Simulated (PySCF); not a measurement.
**Run report: C₇H₉F, NMR shielding calculation**

The run: NMR shielding calculation of C₇H₉F. Method and program: GIAO PBE0/pcSseg-1 NMR shielding, non-relativistic, gas phase (PySCF 2.14.0).

The geometry comes from this level: GFN2-xTB, coordinate held. Figures and captions count atoms from 1; the log counts them from 0 in places.

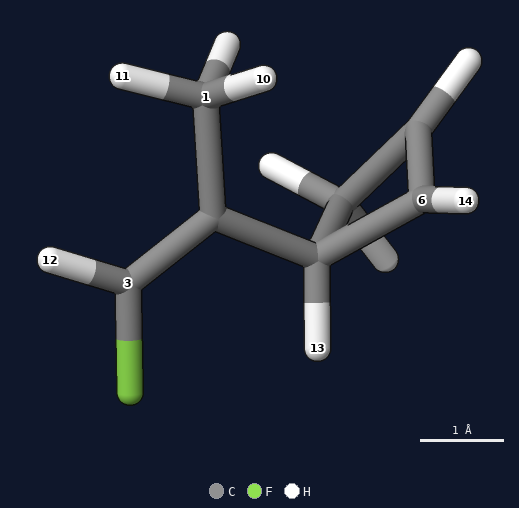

The structure as given in the input (stick view, seen at a tilt; atoms are numbered from 1 in the order of the input). Bond lengths as drawn: C–C 1.33 to 1.58 Å, C–F 1.35 Å and C–H 1.08 to 1.09 Å.

**The input**
```
{"job": {"kind": "nmr", "xc": "PBE0", "basis": "pcSseg-1", "every": 1, "pop": false}, "charge": 0, "multiplicity": 1}
C      1.102311    -0.510816     1.182357
C      0.925285     0.327183    -0.043954
C      1.984195     0.809342    -0.677908
F      1.887438     1.576085    -1.785081
C     -0.460609     0.590333    -0.539957
C     -1.533478     0.653653     0.521430
C     -1.858792    -0.629355     0.371383
C     -1.233744    -0.710031    -0.994380
H      0.556695    -1.447199     1.083633
H      0.705481     0.010678     2.052367
H      2.153580    -0.727284     1.351506
H      3.013682     0.657867    -0.390023
H     -0.442861     1.395420    -1.280122
H     -1.716346     1.389689     1.284499
H     -2.555396    -1.286115     0.863005
H     -1.934939    -0.510718    -1.797827
H     -0.621720    -1.577630    -1.245745
```

The first line tells a small driver script what to run in PySCF; the rest is the geometry in Å.

Run on 1 CPU thread, shared host.

Launched with:
```bash
OMP_NUM_THREADS=1 python <driver script> task.json out
```

**Log**
```
coarse grid: 14272 points
cycle   1  E = -371.3275634539  dE =  1.189e+00  |g| = 5.117e-01  |ddm| = 3.702e+00
cycle   2  E = -371.2987323743  dE =  2.883e-02  |g| = 6.551e-01  |ddm| = 1.008e+00
cycle   3  E = -371.3820157890  dE = -8.328e-02  |g| = 8.927e-02  |ddm| = 6.118e-01
cycle   4  E = -371.3835755913  dE = -1.560e-03  |g| = 4.049e-02  |ddm| = 1.111e-01
cycle   5  E = -371.3839227228  dE = -3.471e-04  |g| = 1.239e-02  |ddm| = 4.092e-02
cycle   6  E = -371.3839526442  dE = -2.992e-05  |g| = 3.925e-03  |ddm| = 1.522e-02
cycle   7  E = -371.3839559051  dE = -3.261e-06  |g| = 7.322e-04  |ddm| = 4.198e-03
final grid: 138408 points
cycle   8  E = -371.4412274493  dE = -5.705e-05  |g| = 9.020e-03  |ddm| = 5.537e-02
cycle   9  E = -371.4412167193  dE =  1.073e-05  |g| = 1.155e-02  |ddm| = 2.180e-02
cycle  10  E = -371.4412472589  dE = -3.054e-05  |g| = 1.940e-03  |ddm| = 1.282e-02
cycle  11  E = -371.4412480398  dE = -7.809e-07  |g| = 3.829e-04  |ddm| = 2.047e-03
cycle  12  E = -371.4412480714  dE = -3.163e-08  |g| = 1.418e-04  |ddm| = 4.249e-04
cycle  13  E = -371.4412480754  dE = -4.005e-09  |g| = 3.501e-05  |ddm| = 1.445e-04
cycle  14  E = -371.4412480756  dE = -2.026e-10  |g| = 1.439e-05  |ddm| = 4.089e-05
```

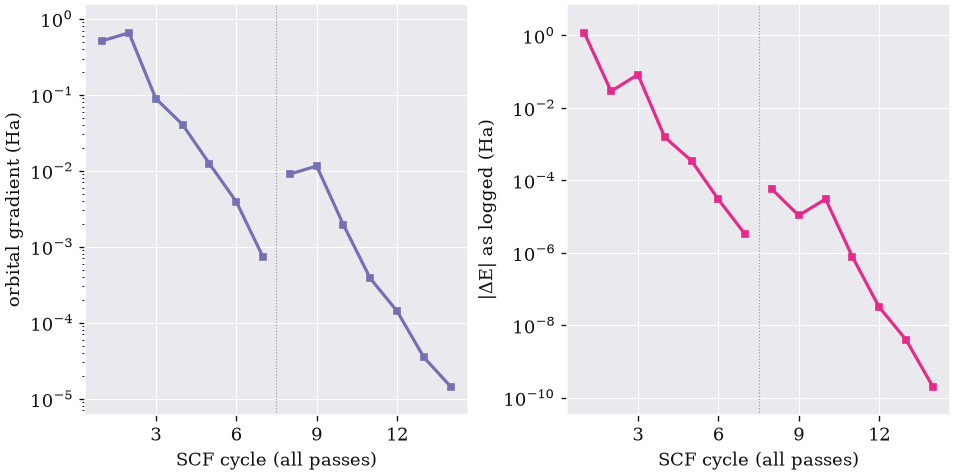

Convergence of the self-consistent field: orbital gradient and size of the energy change against the SCF cycle. The dotted line marks the change from a coarse to the final integration grid. The first 7 cycles use a coarse grid, the final grid takes over at cycle 8, and the field converges after 14 cycles in all.

```
converged SCF energy = -371.4412480756

GIAO shielding tensors (ppm)
atom      isotropic    diamagn.    paramagn.     s11        s22        s33       span
  0 C      169.800     244.704     -74.904    162.590    170.856    175.954     13.365
  1 C       59.667     260.819    -201.153    -44.320     72.772    150.547    194.867
  2 C       32.415     245.650    -213.235    -55.790     70.902     82.134    137.924
  3 F      304.838     474.550    -169.712    219.011    289.787    405.714    186.703
  4 C      142.782     241.854     -99.072    122.278    147.251    158.816     36.538
  5 C       33.948     254.681    -220.734    -78.097     30.691    149.249    227.347
  6 C       35.460     255.366    -219.905    -81.055     33.522    153.914    234.968
  7 C      145.600     249.532    -103.932    125.952    147.710    163.139     37.187
  8 H       30.195      29.207       0.988     25.309     29.905     35.372     10.063
  9 H       30.164      28.757       1.407     25.677     28.261     36.555     10.877
 10 H       30.374      29.207       1.166     26.331     28.739     36.051      9.720
 11 H       24.723      29.750      -5.027     21.489     24.590     28.091      6.602
 12 H       27.388      31.484      -4.096     22.852     27.623     31.689      8.837
 13 H       25.295      32.202      -6.907     23.968     25.625     26.293      2.325
 14 H       25.102      31.823      -6.722     23.264     23.936     28.105      4.841
 15 H       28.555      30.434      -1.879     25.760     26.705     33.198      7.437
 16 H       29.791      30.549      -0.758     26.464     28.337     34.571      8.107
```

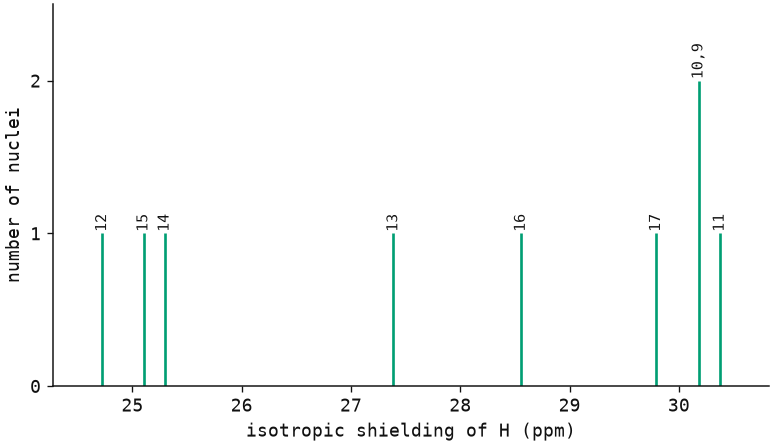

Isotropic shieldings of the hydrogen nuclei in this fixed geometry, labelled by atom number; shielding grows to the right, so chemical shift grows to the left. The least shielded is H12 (24.7 ppm), the most shielded H11 (30.4 ppm).

**Summary**

```tsv
quantity	value
outcome	converged
total energy	−371.441248 hartree
HOMO	−6.80 eV
LUMO	−0.07 eV
dipole moment	1.70 D
isotropic shielding, C	32.4 to 169.8 ppm
isotropic shielding, F	304.8 ppm
isotropic shielding, H	24.7 to 30.4 ppm
wall time	25 s
peak memory	0.85 GiB
```

Hardware used: one thread of Intel Xeon Platinum 8488C. The machine was shared with other jobs.
